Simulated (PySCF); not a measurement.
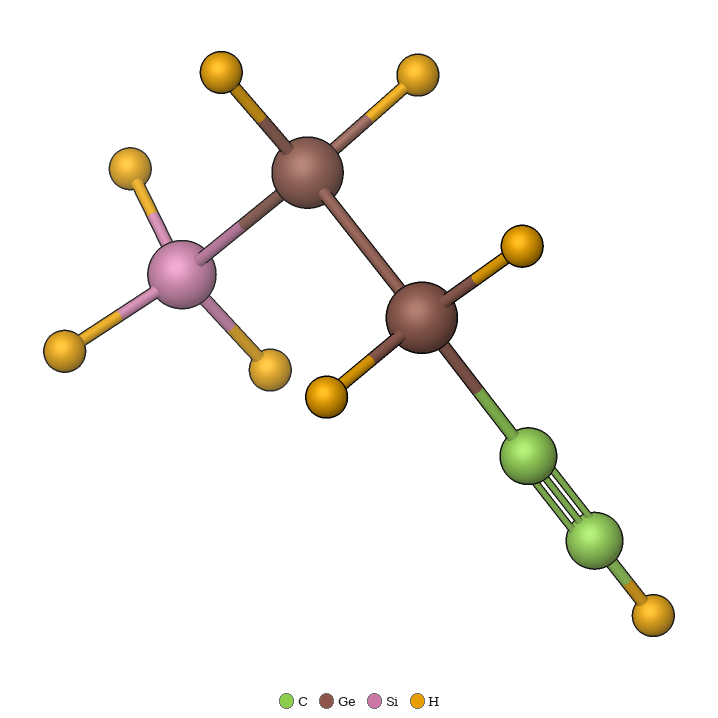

The geometry was computed by an optimisation with GFN2-xTB. No frequency run is at hand to confirm it as a minimum. Properties computed with ωB97X-D/def2-SVPD, gas phase (PySCF 2.14.0). Excitations: vertical, linear response.

Computed properties:

The species is C₂H₈Ge₂Si (`C#[C][GeH2][GeH2][SiH3]`).
- dipole moment: 0.87 D
- HOMO energy (Kohn–Sham orbital): −9.55 eV
- LUMO energy (Kohn–Sham orbital): 1.10 eV
- HOMO–LUMO gap: 10.65 eV
- mean static polarisability: 116.0 bohr³
- lowest vertical singlet excitation: 6.24 eV
- its oscillator strength: 0.005
- brightest of the 8 lowest singlets: 6.88 eV
- its oscillator strength: 0.25

The geometry is semi-empirical. Around Ge, Si such bond lengths and angles can be off by a tenth of an ångström or more and by several degrees, and values that hang on the shape move with them.

The TDDFT wB97X-D/def2-SVPD run behind this (13 atoms in its input) needed 57 s of wall time on one thread of Arm Neoverse V1, with a peak memory of 0.93 GiB. The host was shared, so the time is rough.
